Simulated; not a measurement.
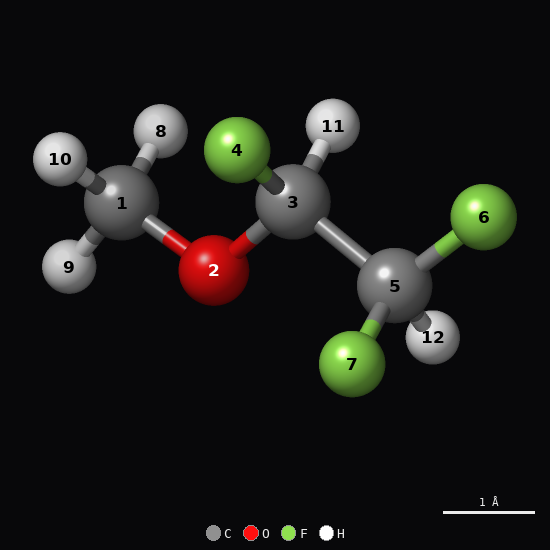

The view is orthographic, and the bar gives the scale. The computed structure is the end point of a PBE-D4/def2-SVP optimisation. No frequency run is at hand to confirm it as a minimum.

Give an XYZ file in the frame of the picture: x to the right, y up, z towards the viewer, origin at the mean of the atomic positions.

```xyz
12
C3H5F3O
C   -1.56   0.26  -1.07
O   -0.54  -0.49  -0.43
C    0.34   0.27   0.31
F   -0.28   0.84   1.41
C    1.46  -0.66   0.79
F    2.45   0.10   1.36
F    0.99  -1.53   1.72
H   -1.13   1.05  -1.73
H   -2.14  -0.45  -1.69
H   -2.24   0.74  -0.34
H    0.78   1.11  -0.28
H    1.88  -1.23  -0.06
```

Timing: a run of the calculation behind this (12 atoms in its input) took 5.5 s on 8 threads of Arm Neoverse V2. The host was shared, so the time is rough. The program was a development build.
